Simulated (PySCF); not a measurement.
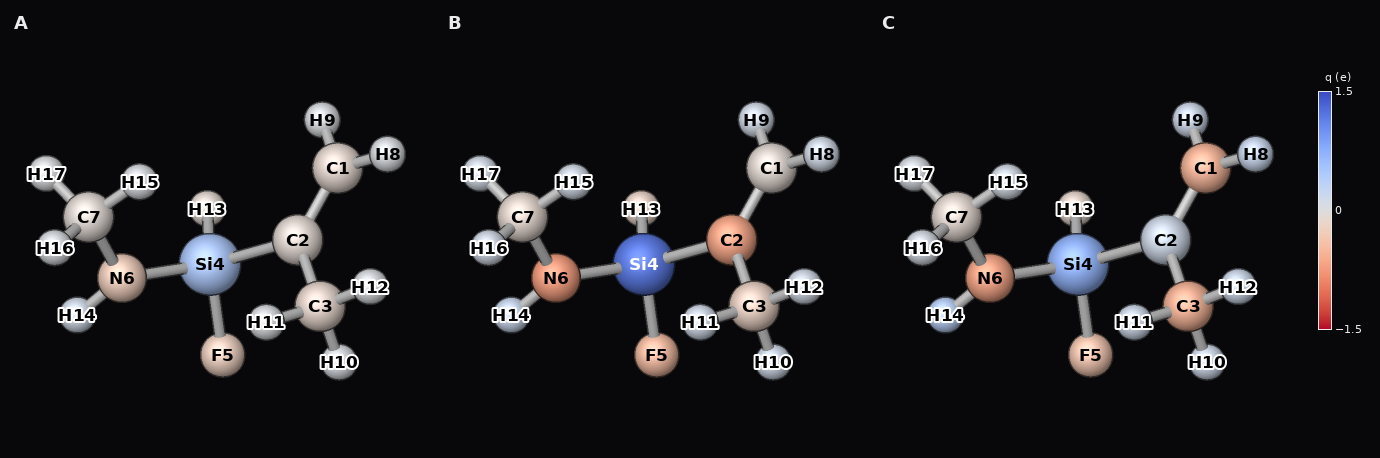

Atomic charges of one calculation by 3 schemes, on one colour scale. The computed structure is the end point of a GFN2-xTB optimisation. No frequency run is at hand to confirm it as a minimum. Computed with PBE0/pcSseg-1 (PySCF 2.14.0).

> The schemes are ESP-fitted, Hirshfeld, Mulliken. Which panel shows which?

A Hirshfeld, B Mulliken, C ESP-fitted.

List the charges (e), one line for each set of equivalent atoms.

```tsv
atom	Hirshfeld	Mulliken	ESP-fitted
C1	−0.10	−0.08	−0.50
C2	−0.08	−0.63	0.14
C3	−0.12	−0.18	−0.51
Si4	0.45	1.15	0.67
F5	−0.21	−0.43	−0.33
N6	−0.25	−0.69	−0.64
C7	−0.07	−0.10	−0.09
H8	0.05	0.11	0.20
H9	0.04	0.11	0.16
H10	0.05	0.14	0.15
H11	0.04	0.13	0.15
H12	0.04	0.11	0.15
H13	−0.09	−0.16	−0.13
H14	0.12	0.20	0.35
H15	0.04	0.12	0.09
H16	0.04	0.12	0.08
H17	0.03	0.10	0.06
```

The geometry is semi-empirical. Around Si such bond lengths and angles can be off by a tenth of an ångström or more and by several degrees, and values that hang on the shape move with them.

Timing: the PBE0/pcSseg-1 NMR shielding run behind this (17 atoms in its input) took 71 s of wall time on one thread of Intel Xeon at 2.5 GHz, with a peak memory of 0.8 GiB. The host was shared, so the time is rough.
